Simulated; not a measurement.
# HfNCl: a trial structure relaxed

Where does HfNCl go from the start given, KLiSe type (P4/nmm, No. 129)?

Program: an electronic-structure code. Level of theory: DFT PBE, scalar-relativistic, plane waves, PAW. These are calculated values, not measurements.

## Step 1: Starting point

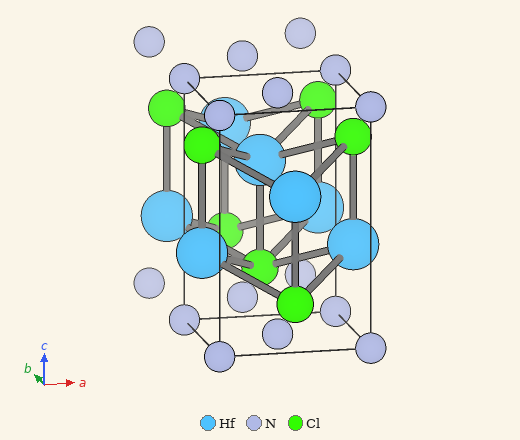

The starting structure, seen slightly off an axis (hafnium blue, nitrogen light blue, chlorine green). 1×2×1 cells are drawn. Atoms on the faces are drawn again on the opposite ones.

Structure file:

```cif
data_structure
_symmetry_space_group_name_H-M 'P4/nmm:1'
_symmetry_Int_Tables_number 129
_cell_length_a 4.0134
_cell_length_b 4.0134
_cell_length_c 6.4338
_cell_angle_alpha 90.000
_cell_angle_beta 90.000
_cell_angle_gamma 90.000
_cell_volume 103.63
loop_
_atom_site_label
_atom_site_type_symbol
_atom_site_symmetry_multiplicity
_atom_site_Wyckoff_symbol
_atom_site_fract_x
_atom_site_fract_y
_atom_site_fract_z
_atom_site_occupancy
Hf1 Hf 2 c 0.50000 0.00000 0.64530 1
N1 N 2 a 0.00000 0.00000 0.00000 1
Cl1 Cl 2 c 0.50000 0.00000 0.19960 1
```

## Step 2: A first look at the start

File input.yaml:

```yaml
crystal:
  lattice:
    - [4.0134480222, 0.0, 0.0]
    - [0.0, 4.0134480222, 0.0]
    - [0.0, 0.0, 6.4337784212]
  atoms:
    - { symbol: Hf, position: [0.5, 0.0, 0.6453] }
    - { symbol: Hf, position: [0.0, 0.5, 0.3547] }
    - { symbol: "N", position: [0.0, 0.0, 0.0] }
    - { symbol: "N", position: [0.5, 0.5, 0.0] }
    - { symbol: Cl, position: [0.5, 0.0, 0.1996] }
    - { symbol: Cl, position: [0.0, 0.5, 0.8004] }
basis:
  ecutwfc: 420
kpoints:
  mp_grid: { grid: [4, 4, 4] }
hamiltonian:
  xc: pbe
scf:
  occupations: { method: gaussian, width: 0.1 }
  lower_state_search: "off"
output:
  forces: true
  stress: true
  eigenvalues: true
```

Run with:

```bash
$ dft run input.yaml --threads 1 --pin off --max-ram 2560MiB --backend cpu --events-out ev --progress --plain --runs-dir out
```

Output (excerpt; [...] marks lines left out):

```text
Warning: RAYON_NUM_THREADS=1 ignored (pool sized by the plan → 1); use --threads N
[...]
Pseudopotentials: kind: paw
Pseudopotential: Hf, paw, valence charge 26, recommended cutoff 420 eV (normal), Hf.paw
Pseudopotential: N, paw, valence charge 5, recommended cutoff 420 eV (normal), N.paw
Pseudopotential: Cl, paw, valence charge 7, recommended cutoff 420 eV (normal), Cl.paw
Functional definition: PBE
[...]
Crystal: 6 atoms, lattice volume = 103.634 Å³
Basis set: ecut = 420 eV, 2045 PW (Γ), exchange–correlation on 54×54×90 points (8 copies of the dense FFT grid, shifted against one another)
Bands: 46, of which v1, the nominal top of the filled ones, is band 38 counted from 1 (37 counted from 0)
Symmetry: 16 space group operations
[...]
SCF converged after 8 iterations
Free energy (F): -34360.661017 eV
[...]
E sigma→0 (E₀):  -34360.648385 eV
Entropy (-TS):   -0.025264 eV (-4.211 meV/atom)
Fermi energy:    12.602581 eV
[...]
--- Forces (eV/Å), atoms counted from 1 ---
  atom   1  Hf    -0.00000000     0.00000000     2.08384432
  atom   2  Hf    -0.00000000     0.00000000    -2.08384432
  atom   3  N      0.00000000     0.00000000     0.00000000
  atom   4  N      0.00000000     0.00000000     0.00000000
  atom   5  Cl     0.00000000     0.00000000     2.84517482
  atom   6  Cl     0.00000000     0.00000000    -2.84517482
[...]
--- Stress (GPa, compression-positive) ---
       -8.880385       0.000000       0.000000
        0.000000      -8.880385       0.000000
        0.000000       0.000000     -21.542072
  P = ⅓ Tr σ = -13.1009 GPa (-131.009 kbar)
--- Band table (eV; the first three rows and the last of 18) ---
[...]
```

It took 6.2 s on 1 thread of Arm Neoverse V2, shared host; peak memory 0.38 GiB.

From the probe: pressure -13.1 GPa, largest force 2.85 eV/Å, gap on this mesh none (metal). Stress or forces are large, so a loose relaxation on a coarse mesh comes first.

(Part 1 of 4 ends here.)
